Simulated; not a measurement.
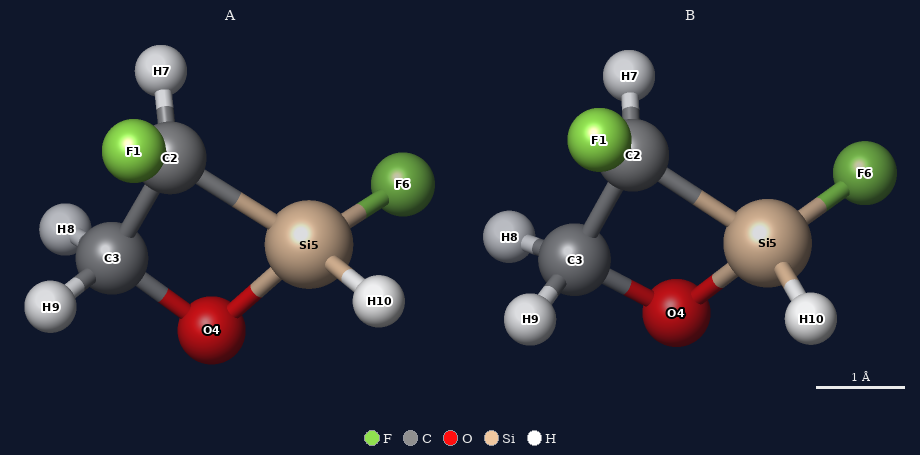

Two geometries of C$_{2}$H$_{4}$F$_{2}$OSi (coarse preliminary run), drawn at one scale. One is the start of a relaxation, the other its converged end. Style: ball-and-stick. Shown at a tilt.

Computed with RKS PBE-D4/def2-SVP. Set-up: force threshold 0.03 eV/Å; at most 200 steps.

### Which one is relaxed?

Structure A is the relaxed one. The start comes from a force field. After 7 geometry steps the energy has fallen by 9.71 kcal/mol. Largest force component: 2.5 eV/Å at the start, 0.027 eV/Å at the end. H10 moves most after the best rigid fit: 0.38 Å. By element the largest moves are H 0.38 Å, O 0.26 Å, F 0.22 Å, C 0.08 Å, Si 0.03 Å. Some distances before and after: O4–Si5 1.628 → 1.694 Å, C3–H8 1.046 → 1.111 Å, C2–H7 1.071 → 1.112 Å, C2–Si5 1.872 → 1.912 Å. Bond angles that change, for instance: F6–Si5–H10 116.0° → 106.3°, O4–C3–H8 117.2° → 109.9°, O4–Si5–H10 111.0° → 116.4°. The run took 7.5 s on 4 threads of Intel Xeon Platinum 8488C, with other jobs on the host.
